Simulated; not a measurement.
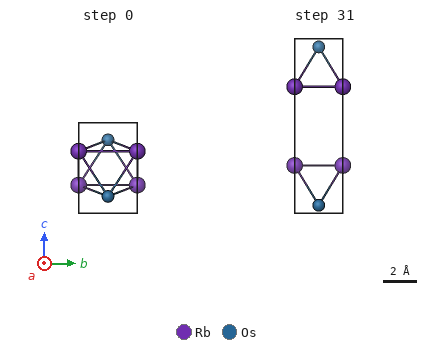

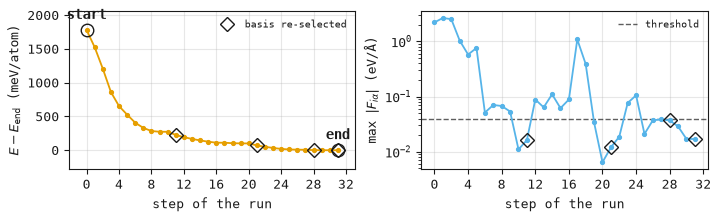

First and last geometry of a relaxation of crystalline RbOs (built on the AuCd (B19)_51 type) (coarse preliminary run), with the history of the run. A ball-and-stick model of the cell of the calculation, seen along the a axis.

Case: AuCd (B19) type (Pmma, No. 51).

The calculation used an electronic-structure code, DFT PBE, scalar-relativistic, plane waves, PAW. (plane-wave cutoff 420 eV; k-point mesh 4 × 6 × 4; occupations gaussian; smearing width 0.1 eV; no spin polarisation; cell and atoms relaxed; force threshold 0.04 eV/Å; at most 70 steps)

Q: What do the curves and the structures tell?

A: It converged. Over 27 accepted moves (31 points after the start) the energy falls by 1781 meV per atom. The largest force component goes from 2.2 to 0.017 eV/Å. Pressure: −1.82 GPa at the start and −0.03 GPa at the end. At 4 points the geometry stayed and the basis and grid were re-selected for the new cell (energy shift of 46.8 meV per atom at most each time). The largest moves relative to the cell, 1.52 Å, are those of Os atoms. By element the largest moves are Os 1.52 Å, Rb 0.41 Å. Cell: a 5.445 → 4.248 Å (−22.0 %), b 3.603 → 2.960 Å (−17.9 %), c 5.559 → 10.721 Å (+92.9 %). Volume +23.6 %. Among the contacts that change: Os–Rb 3.308 → 7.426 Å, Rb–Rb 3.426 → 5.280 Å, Os–Os 3.432 → 2.348 Å, Rb–Rb 3.603 → 2.960 Å. Near contacts open: Os–Rb (3.31 → 7.43 Å), Rb–Rb (3.43 → 5.28 Å). The space group stays Pmma (No. 51). Cost: 3.8 min on 1 thread of Arm Neoverse V1, with other jobs on the host, peak memory 0.43 GiB.

```tsv
step	E − E(0), meV/atom	largest force component, eV/Å	pressure, GPa	volume, Å³/atom	note
0	0.00	2.2161	-1.82	27.270	
1	-256.77	2.6597	-2.41	26.897	
2	-574.35	2.5314	-2.68	26.531	
3	-919.36	1.0350	-2.06	26.105	
4	-1127.27	0.5788	0.87	25.355	
5	-1253.87	0.7597	1.21	24.756	
6	-1373.54	0.0513	0.81	24.331	
7	-1449.96	0.0704	1.45	24.176	
8	-1496.05	0.0676	1.16	24.117	
9	-1507.04	0.0536	-0.60	24.707	
10	-1507.43	0.0110	-0.04	24.557	
11	-1554.23	0.0163	2.31	24.557	same geometry, new basis
12	-1586.56	0.0885	2.14	25.132	
13	-1613.21	0.0639	1.52	25.994	
14	-1635.29	0.1101	1.35	26.664	
16	-1669.13	0.0886	0.70	28.183	
17	-1669.33	1.0873	-0.29	28.606	
18	-1676.53	0.3893	0.05	29.525	
19	-1679.15	0.0339	0.21	28.845	
20	-1679.92	0.0065	0.02	29.056	
21	-1708.86	0.0120	1.44	29.056	same geometry, new basis
22	-1729.18	0.0188	1.39	29.727	
23	-1746.68	0.0766	0.90	30.465	
24	-1760.68	0.1054	0.83	31.169	
25	-1769.65	0.0210	0.78	31.724	
27	-1773.97	0.0386	-0.08	32.818	
28	-1778.58	0.0369	0.17	32.818	same geometry, new basis
29	-1780.22	0.0288	0.15	33.288	
30	-1780.57	0.0170	-0.02	33.702	
31	-1780.63	0.0170	-0.03	33.702	same geometry, new basis
```
